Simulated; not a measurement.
## Run report: SnSiH₆Cl₂O, molecular dynamics (part 1 of 3)

System: SnSiH₆Cl₂O.
Method: RKS PBE-D4/def2-SVP.

It belongs to a series of runs on one base structure; here: dynamics from the highest image of the converged band. Figures and captions count atoms from 1; the log counts them from 0 in places.

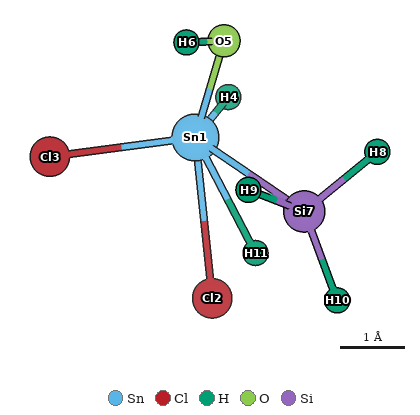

Figure 1. The input geometry (ball-and-stick view, seen at a tilt; atoms are numbered from 1 in the order of the input). Sticks mark near contacts. Bond lengths as drawn: Cl–Sn 2.36 to 2.71 Å, H–O 0.98 Å, H–Si 1.50 to 1.51 Å, H–Sn 1.71 to 2.11 Å, O–Sn 2.03 Å and Si–Sn 2.86 Å.

## Results in brief

| quantity | value |
| --- | --- |
| outcome | finished |
| mean temperature over the second half | 732 K |
| trajectory | 200 steps, 100 fs |
| ensemble | nve |
| temperature in the input | 300.0 K |
| time step | 0.5 fs |
| potential energy (last step) | −40871.3788 eV |
| mean-field energy (last step) | −40871.0803 eV |
| largest force (length of the vector) (last step) | 1.784 eV/Å |
| hardware | 4 threads of Arm Neoverse N1, 60 GiB of memory available, shared host |
| wall time | 8.3 min (CPU time 31 min) |
| peak memory | 0.19 GiB |

## Remarks

So short a trajectory is not equilibrated.

## Input
```yaml
crystal:
  periodic: [false, false, false]
  atoms:
    - { symbol: Sn, position_ang: [0.059123, -0.123187, 0.218502] }
    - { symbol: Cl, position_ang: [1.333502, 0.774337, 2.434649] }
    - { symbol: Cl, position_ang: [1.610732, 0.935093, -1.216147] }
    - { symbol: H, position_ang: [-1.39337, 0.665376, 0.675951] }
    - { symbol: O, position_ang: [-0.647923, -1.596795, -0.986721] }
    - { symbol: H, position_ang: [0.038239, -1.85198, -1.636118] }
    - { symbol: Si, position_ang: [1.040869, -2.541339, 1.383316] }
    - { symbol: H, position_ang: [-0.275699, -3.236785, 1.54461] }
    - { symbol: H, position_ang: [1.790097, -2.979208, 0.159518] }
    - { symbol: H, position_ang: [1.900529, -2.805613, 2.595377] }
    - { symbol: H, position_ang: [1.153403, -0.808895, 1.885664] }
basis:
  gaussian: { orbitals: def2-SVP }
hamiltonian:
  xc: pbe
  dispersion: d4
md:
  timestep: 0.5
  n_steps: 200
  ensemble: nve
  temperature: 300.0
  initial_velocities: maxwell_boltzmann
  seed: 10304
```

Command:
```bash
dft run input.yaml --threads 4 --pin off --max-ram 5120MiB --backend cpu --events-out ev --progress --plain --runs-dir out
```

## The program's output
```
Engine: dft, aarch64-unknown-linux-gnu
Functional definition: PBE
  parameter kappa = 0.804
  parameter beta = 0.06672455060314922
  exchange = pbe_x(kappa = kappa, mu = beta*pi^2/3)
  correlation = pbe_c(beta = beta)
1368 factors; their error is unknown
mean field evaluation 1: about -40863.2212 eV, gradient 6.0e1 eV
mean field evaluation 2: about -40728.4918 eV, gradient 1.9e2 eV
mean field evaluation 4: about -40868.4458 eV, gradient 2.5e1 eV
mean field evaluation 8: about -40870.4464 eV, gradient 2.7e-1 eV
mean field evaluation 16: about -40870.3782 eV, gradient 2.3e-3 eV
mean field -40870.37818683 eV, -1501.9586954285 hartree, gradient 5.1e-5 eV, S^2 0.000000; 0 other end points of the search recorded, 0 dependent functions left out
the calculation of the forces begins
reference -40870.37822852 eV, -1501.9586969609 hartree; 42, 42 occupied and 82, 82 virtual orbitals, 1368 factors
md step     0: t =     0.00 fs  T =   300.0 K  F+E_penalty+E_count = -40870.71317993 eV  E_kin = 0.349002 eV  conserved = -40870.36417793 eV  (30 SCF iters)
these checks for a lower state are left out or cut short: starts, cluster_reference, orbital_swaps, neighbouring_geometries, increment
1368 factors; their error is unknown
mean field -40870.36783460 eV, -1501.9583149913 hartree, gradient 2.6e-5 eV, S^2 0.000000; 0 other end points of the search recorded, 0 dependent functions left out
the calculation of the forces begins
reference -40870.36787640 eV, -1501.9583165274 hartree; 42, 42 occupied and 82, 82 virtual orbitals, 1368 factors
md step     1: t =     0.50 fs  T =   291.4 K  F+E_penalty+E_count = -40870.70268403 eV  E_kin = 0.338967 eV  conserved = -40870.36371697 eV  (31 SCF iters, 3 dispersion substeps)
[... from here on the SCF iterations and repeated set-up lines of each step are left out, up to the last step ...]
md step     2: t =     1.00 fs  T =   269.5 K  F+E_penalty+E_count = -40870.67652562 eV  E_kin = 0.313498 eV  conserved = -40870.36302728 eV  (31 SCF iters, 3 dispersion substeps)
md step     3: t =     1.50 fs  T =   242.9 K  F+E_penalty+E_count = -40870.64497205 eV  E_kin = 0.282587 eV  conserved = -40870.36238464 eV  (30 SCF iters, 3 dispersion substeps)
md step     4: t =     2.00 fs  T =   220.1 K  F+E_penalty+E_count = -40870.61795561 eV  E_kin = 0.256012 eV  conserved = -40870.36194360 eV  (30 SCF iters, 3 dispersion substeps)
md step     5: t =     2.50 fs  T =   206.9 K  F+E_penalty+E_count = -40870.60242534 eV  E_kin = 0.240654 eV  conserved = -40870.36177164 eV  (31 SCF iters, 3 dispersion substeps)
md step     6: t =     3.00 fs  T =   205.6 K  F+E_penalty+E_count = -40870.60110469 eV  E_kin = 0.239214 eV  conserved = -40870.36189061 eV  (31 SCF iters, 3 dispersion substeps)
md step     7: t =     3.50 fs  T =   214.7 K  F+E_penalty+E_count = -40870.61208674 eV  E_kin = 0.249797 eV  conserved = -40870.36229020 eV  (31 SCF iters, 3 dispersion substeps)
md step     8: t =     4.00 fs  T =   228.8 K  F+E_penalty+E_count = -40870.62907907 eV  E_kin = 0.266173 eV  conserved = -40870.36290568 eV  (30 SCF iters, 3 dispersion substeps)
md step     9: t =     4.50 fs  T =   239.9 K  F+E_penalty+E_count = -40870.64261683 eV  E_kin = 0.279045 eV  conserved = -40870.36357200 eV  (31 SCF iters, 3 dispersion substeps)
md step    10: t =     5.00 fs  T =   239.7 K  F+E_penalty+E_count = -40870.64286786 eV  E_kin = 0.278874 eV  conserved = -40870.36399419 eV  (31 SCF iters, 3 dispersion substeps)
md step    11: t =     5.50 fs  T =   223.9 K  F+E_penalty+E_count = -40870.62426505 eV  E_kin = 0.260433 eV  conserved = -40870.36383223 eV  (31 SCF iters, 3 dispersion substeps)
md step    12: t =     6.00 fs  T =   195.5 K  F+E_penalty+E_count = -40870.59041934 eV  E_kin = 0.227439 eV  conserved = -40870.36298065 eV  (30 SCF iters, 3 dispersion substeps)
md step    13: t =     6.50 fs  T =   166.1 K  F+E_penalty+E_count = -40870.55509492 eV  E_kin = 0.193215 eV  conserved = -40870.36188001 eV  (31 SCF iters, 3 dispersion substeps)
md step    14: t =     7.00 fs  T =   149.4 K  F+E_penalty+E_count = -40870.53515793 eV  E_kin = 0.173797 eV  conserved = -40870.36136101 eV  (32 SCF iters, 3 dispersion substeps)
md step    15: t =     7.50 fs  T =   151.7 K  F+E_penalty+E_count = -40870.53839809 eV  E_kin = 0.176531 eV  conserved = -40870.36186667 eV  (31 SCF iters, 3 dispersion substeps)
md step    16: t =     8.00 fs  T =   167.0 K  F+E_penalty+E_count = -40870.55721893 eV  E_kin = 0.194267 eV  conserved = -40870.36295222 eV  (32 SCF iters, 3 dispersion substeps)
md step    17: t =     8.50 fs  T =   181.5 K  F+E_penalty+E_count = -40870.57496437 eV  E_kin = 0.211174 eV  conserved = -40870.36379054 eV  (30 SCF iters, 3 dispersion substeps)
md step    18: t =     9.00 fs  T =   184.1 K  F+E_penalty+E_count = -40870.57806245 eV  E_kin = 0.214119 eV  conserved = -40870.36394301 eV  (31 SCF iters, 3 dispersion substeps)
md step    19: t =     9.50 fs  T =   171.5 K  F+E_penalty+E_count = -40870.56304558 eV  E_kin = 0.199532 eV  conserved = -40870.36351352 eV  (31 SCF iters, 3 dispersion substeps)
md step    20: t =    10.00 fs  T =   148.5 K  F+E_penalty+E_count = -40870.53559693 eV  E_kin = 0.172760 eV  conserved = -40870.36283698 eV  (31 SCF iters, 3 dispersion substeps)
md step    21: t =    10.50 fs  T =   123.4 K  F+E_penalty+E_count = -40870.50571068 eV  E_kin = 0.143507 eV  conserved = -40870.36220381 eV  (31 SCF iters, 3 dispersion substeps)
md step    22: t =    11.00 fs  T =   104.3 K  F+E_penalty+E_count = -40870.48313168 eV  E_kin = 0.121355 eV  conserved = -40870.36177718 eV  (33 SCF iters, 3 dispersion substeps)
md step    23: t =    11.50 fs  T =    97.1 K  F+E_penalty+E_count = -40870.47457719 eV  E_kin = 0.112953 eV  conserved = -40870.36162411 eV  (25 SCF iters, 3 dispersion substeps)
md step    24: t =    12.00 fs  T =   103.8 K  F+E_penalty+E_count = -40870.48248583 eV  E_kin = 0.120725 eV  conserved = -40870.36176085 eV  (24 SCF iters, 3 dispersion substeps)
md step    25: t =    12.50 fs  T =   122.5 K  F+E_penalty+E_count = -40870.50467973 eV  E_kin = 0.142506 eV  conserved = -40870.36217361 eV  (31 SCF iters, 3 dispersion substeps)
md step    26: t =    13.00 fs  T =   147.7 K  F+E_penalty+E_count = -40870.53464703 eV  E_kin = 0.171845 eV  conserved = -40870.36280205 eV  (31 SCF iters, 3 dispersion substeps)
md step    27: t =    13.50 fs  T =   171.2 K  F+E_penalty+E_count = -40870.56266707 eV  E_kin = 0.199169 eV  conserved = -40870.36349792 eV  (30 SCF iters, 3 dispersion substeps)
md step    28: t =    14.00 fs  T =   184.3 K  F+E_penalty+E_count = -40870.57836205 eV  E_kin = 0.214374 eV  conserved = -40870.36398805 eV  (31 SCF iters, 3 dispersion substeps)
md step    29: t =    14.50 fs  T =   181.5 K  F+E_penalty+E_count = -40870.57504319 eV  E_kin = 0.211111 eV  conserved = -40870.36393178 eV  (31 SCF iters, 3 dispersion substeps)
md step    30: t =    15.00 fs  T =   164.6 K  F+E_penalty+E_count = -40870.55470034 eV  E_kin = 0.191531 eV  conserved = -40870.36316931 eV  (31 SCF iters, 3 dispersion substeps)
md step    31: t =    15.50 fs  T =   144.2 K  F+E_penalty+E_count = -40870.52982769 eV  E_kin = 0.167774 eV  conserved = -40870.36205381 eV  (31 SCF iters, 3 dispersion substeps)
md step    32: t =    16.00 fs  T =   134.3 K  F+E_penalty+E_count = -40870.51762939 eV  E_kin = 0.156237 eV  conserved = -40870.36139198 eV  (30 SCF iters, 3 dispersion substeps)
md step    33: t =    16.50 fs  T =   143.0 K  F+E_penalty+E_count = -40870.52808222 eV  E_kin = 0.166346 eV  conserved = -40870.36173628 eV  (30 SCF iters, 3 dispersion substeps)
md step    34: t =    17.00 fs  T =   166.1 K  F+E_penalty+E_count = -40870.55603022 eV  E_kin = 0.193255 eV  conserved = -40870.36277546 eV  (30 SCF iters, 3 dispersion substeps)
md step    35: t =    17.50 fs  T =   190.8 K  F+E_penalty+E_count = -40870.58561553 eV  E_kin = 0.221923 eV  conserved = -40870.36369219 eV  (31 SCF iters, 3 dispersion substeps)
md step    36: t =    18.00 fs  T =   204.8 K  F+E_penalty+E_count = -40870.60218345 eV  E_kin = 0.238218 eV  conserved = -40870.36396574 eV  (30 SCF iters, 3 dispersion substeps)
md step    37: t =    18.50 fs  T =   203.5 K  F+E_penalty+E_count = -40870.60042743 eV  E_kin = 0.236794 eV  conserved = -40870.36363350 eV  (30 SCF iters, 3 dispersion substeps)
md step    38: t =    19.00 fs  T =   190.4 K  F+E_penalty+E_count = -40870.58446607 eV  E_kin = 0.221452 eV  conserved = -40870.36301377 eV  (30 SCF iters, 3 dispersion substeps)
md step    39: t =    19.50 fs  T =   172.7 K  F+E_penalty+E_count = -40870.56332936 eV  E_kin = 0.200923 eV  conserved = -40870.36240668 eV  (31 SCF iters, 3 dispersion substeps)
md step    40: t =    20.00 fs  T =   158.4 K  F+E_penalty+E_count = -40870.54629732 eV  E_kin = 0.184311 eV  conserved = -40870.36198634 eV  (31 SCF iters, 3 dispersion substeps)
md step    41: t =    20.50 fs  T =   153.1 K  F+E_penalty+E_count = -40870.53997175 eV  E_kin = 0.178150 eV  conserved = -40870.36182213 eV  (31 SCF iters, 3 dispersion substeps)
md step    42: t =    21.00 fs  T =   159.1 K  F+E_penalty+E_count = -40870.54697627 eV  E_kin = 0.185048 eV  conserved = -40870.36192788 eV  (30 SCF iters, 3 dispersion substeps)
md step    43: t =    21.50 fs  T =   174.8 K  F+E_penalty+E_count = -40870.56563324 eV  E_kin = 0.203344 eV  conserved = -40870.36228941 eV  (31 SCF iters, 3 dispersion substeps)
md step    44: t =    22.00 fs  T =   195.4 K  F+E_penalty+E_count = -40870.59022635 eV  E_kin = 0.227371 eV  conserved = -40870.36285585 eV  (31 SCF iters, 3 dispersion substeps)
md step    45: t =    22.50 fs  T =   213.6 K  F+E_penalty+E_count = -40870.61196944 eV  E_kin = 0.248470 eV  conserved = -40870.36349977 eV  (31 SCF iters, 3 dispersion substeps)
md step    46: t =    23.00 fs  T =   221.1 K  F+E_penalty+E_count = -40870.62123558 eV  E_kin = 0.257260 eV  conserved = -40870.36397535 eV  (31 SCF iters, 3 dispersion substeps)
md step    47: t =    23.50 fs  T =   212.8 K  F+E_penalty+E_count = -40870.61152887 eV  E_kin = 0.247581 eV  conserved = -40870.36394802 eV  (31 SCF iters, 3 dispersion substeps)
md step    48: t =    24.00 fs  T =   190.2 K  F+E_penalty+E_count = -40870.58443817 eV  E_kin = 0.221224 eV  conserved = -40870.36321454 eV  (31 SCF iters, 3 dispersion substeps)
md step    49: t =    24.50 fs  T =   163.4 K  F+E_penalty+E_count = -40870.55217802 eV  E_kin = 0.190139 eV  conserved = -40870.36203941 eV  (30 SCF iters, 3 dispersion substeps)
md step    50: t =    25.00 fs  T =   147.7 K  F+E_penalty+E_count = -40870.53301929 eV  E_kin = 0.171817 eV  conserved = -40870.36120264 eV  (30 SCF iters, 3 dispersion substeps)
md step    51: t =    25.50 fs  T =   153.3 K  F+E_penalty+E_count = -40870.53964751 eV  E_kin = 0.178283 eV  conserved = -40870.36136420 eV  (30 SCF iters, 3 dispersion substeps)
md step    52: t =    26.00 fs  T =   178.2 K  F+E_penalty+E_count = -40870.56968619 eV  E_kin = 0.207334 eV  conserved = -40870.36235267 eV  (29 SCF iters, 3 dispersion substeps)
md step    53: t =    26.50 fs  T =   210.4 K  F+E_penalty+E_count = -40870.60813855 eV  E_kin = 0.244773 eV  conserved = -40870.36336537 eV  (30 SCF iters, 3 dispersion substeps)
md step    54: t =    27.00 fs  T =   236.6 K  F+E_penalty+E_count = -40870.63902510 eV  E_kin = 0.275236 eV  conserved = -40870.36378960 eV  (30 SCF iters, 3 dispersion substeps)
md step    55: t =    27.50 fs  T =   250.3 K  F+E_penalty+E_count = -40870.65482152 eV  E_kin = 0.291239 eV  conserved = -40870.36358272 eV  (30 SCF iters, 3 dispersion substeps)
md step    56: t =    28.00 fs  T =   253.3 K  F+E_penalty+E_count = -40870.65775401 eV  E_kin = 0.294704 eV  conserved = -40870.36304998 eV  (29 SCF iters, 3 dispersion substeps)
md step    57: t =    28.50 fs  T =   251.9 K  F+E_penalty+E_count = -40870.65559310 eV  E_kin = 0.293074 eV  conserved = -40870.36251918 eV  (30 SCF iters, 3 dispersion substeps)
md step    58: t =    29.00 fs  T =   253.1 K  F+E_penalty+E_count = -40870.65664897 eV  E_kin = 0.294447 eV  conserved = -40870.36220191 eV  (29 SCF iters, 3 dispersion substeps)
md step    59: t =    29.50 fs  T =   261.4 K  F+E_penalty+E_count = -40870.66631911 eV  E_kin = 0.304124 eV  conserved = -40870.36219551 eV  (29 SCF iters, 3 dispersion substeps)
md step    60: t =    30.00 fs  T =   277.5 K  F+E_penalty+E_count = -40870.68539370 eV  E_kin = 0.322872 eV  conserved = -40870.36252171 eV  (29 SCF iters, 3 dispersion substeps)
md step    61: t =    30.50 fs  T =   297.9 K  F+E_penalty+E_count = -40870.70965797 eV  E_kin = 0.346520 eV  conserved = -40870.36313823 eV  (30 SCF iters, 3 dispersion substeps)
md step    62: t =    31.00 fs  T =   315.2 K  F+E_penalty+E_count = -40870.73060853 eV  E_kin = 0.366692 eV  conserved = -40870.36391664 eV  (29 SCF iters, 3 dispersion substeps)
md step    63: t =    31.50 fs  T =   320.6 K  F+E_penalty+E_count = -40870.73758225 eV  E_kin = 0.372978 eV  conserved = -40870.36460390 eV  (29 SCF iters, 3 dispersion substeps)
md step    64: t =    32.00 fs  T =   306.8 K  F+E_penalty+E_count = -40870.72177239 eV  E_kin = 0.356946 eV  conserved = -40870.36482641 eV  (29 SCF iters, 3 dispersion substeps)
md step    65: t =    32.50 fs  T =   273.1 K  F+E_penalty+E_count = -40870.68190093 eV  E_kin = 0.317682 eV  conserved = -40870.36421921 eV  (29 SCF iters, 3 dispersion substeps)
md step    66: t =    33.00 fs  T =   229.2 K  F+E_penalty+E_count = -40870.62936525 eV  E_kin = 0.266624 eV  conserved = -40870.36274103 eV  (29 SCF iters, 3 dispersion substeps)
md step    67: t =    33.50 fs  T =   195.3 K  F+E_penalty+E_count = -40870.58815580 eV  E_kin = 0.227151 eV  conserved = -40870.36100478 eV  (29 SCF iters, 3 dispersion substeps)
md step    68: t =    34.00 fs  T =   193.4 K  F+E_penalty+E_count = -40870.58511911 eV  E_kin = 0.224980 eV  conserved = -40870.36013867 eV  (30 SCF iters, 3 dispersion substeps)
md step    69: t =    34.50 fs  T =   234.1 K  F+E_penalty+E_count = -40870.63326795 eV  E_kin = 0.272363 eV  conserved = -40870.36090529 eV  (30 SCF iters, 3 dispersion substeps)
md step    70: t =    35.00 fs  T =   307.7 K  F+E_penalty+E_count = -40870.72088187 eV  E_kin = 0.358002 eV  conserved = -40870.36287974 eV  (30 SCF iters, 3 dispersion substeps)
md step    71: t =    35.50 fs  T =   389.3 K  F+E_penalty+E_count = -40870.81764902 eV  E_kin = 0.452833 eV  conserved = -40870.36481556 eV  (30 SCF iters, 3 dispersion substeps)
md step    72: t =    36.00 fs  T =   453.0 K  F+E_penalty+E_count = -40870.89281267 eV  E_kin = 0.527046 eV  conserved = -40870.36576626 eV  (30 SCF iters, 3 dispersion substeps)
md step    73: t =    36.50 fs  T =   484.9 K  F+E_penalty+E_count = -40870.92969598 eV  E_kin = 0.564079 eV  conserved = -40870.36561691 eV  (29 SCF iters, 3 dispersion substeps)
md step    74: t =    37.00 fs  T =   484.5 K  F+E_penalty+E_count = -40870.92838529 eV  E_kin = 0.563600 eV  conserved = -40870.36478484 eV  (29 SCF iters, 3 dispersion substeps)
md step    75: t =    37.50 fs  T =   461.0 K  F+E_penalty+E_count = -40870.90008674 eV  E_kin = 0.536332 eV  conserved = -40870.36375464 eV  (29 SCF iters, 3 dispersion substeps)
md step    76: t =    38.00 fs  T =   427.2 K  F+E_penalty+E_count = -40870.85984845 eV  E_kin = 0.496996 eV  conserved = -40870.36285234 eV  (29 SCF iters, 3 dispersion substeps)
md step    77: t =    38.50 fs  T =   394.6 K  F+E_penalty+E_count = -40870.82131211 eV  E_kin = 0.459078 eV  conserved = -40870.36223431 eV  (29 SCF iters, 3 dispersion substeps)
md step    78: t =    39.00 fs  T =   371.4 K  F+E_penalty+E_count = -40870.79397166 eV  E_kin = 0.432020 eV  conserved = -40870.36195209 eV  (29 SCF iters, 3 dispersion substeps)
md step    79: t =    39.50 fs  T =   361.1 K  F+E_penalty+E_count = -40870.78214219 eV  E_kin = 0.420136 eV  conserved = -40870.36200628 eV  (30 SCF iters, 3 dispersion substeps)
md step    80: t =    40.00 fs  T =   363.2 K  F+E_penalty+E_count = -40870.78490750 eV  E_kin = 0.422555 eV  conserved = -40870.36235292 eV  (30 SCF iters, 3 dispersion substeps)
md step    81: t =    40.50 fs  T =   373.1 K  F+E_penalty+E_count = -40870.79689679 eV  E_kin = 0.434018 eV  conserved = -40870.36287882 eV  (30 SCF iters, 3 dispersion substeps)
md step    82: t =    41.00 fs  T =   384.2 K  F+E_penalty+E_count = -40870.81026604 eV  E_kin = 0.446911 eV  conserved = -40870.36335551 eV  (29 SCF iters, 3 dispersion substeps)
md step    83: t =    41.50 fs  T =   391.1 K  F+E_penalty+E_count = -40870.81841716 eV  E_kin = 0.454968 eV  conserved = -40870.36344955 eV  (29 SCF iters, 3 dispersion substeps)
```
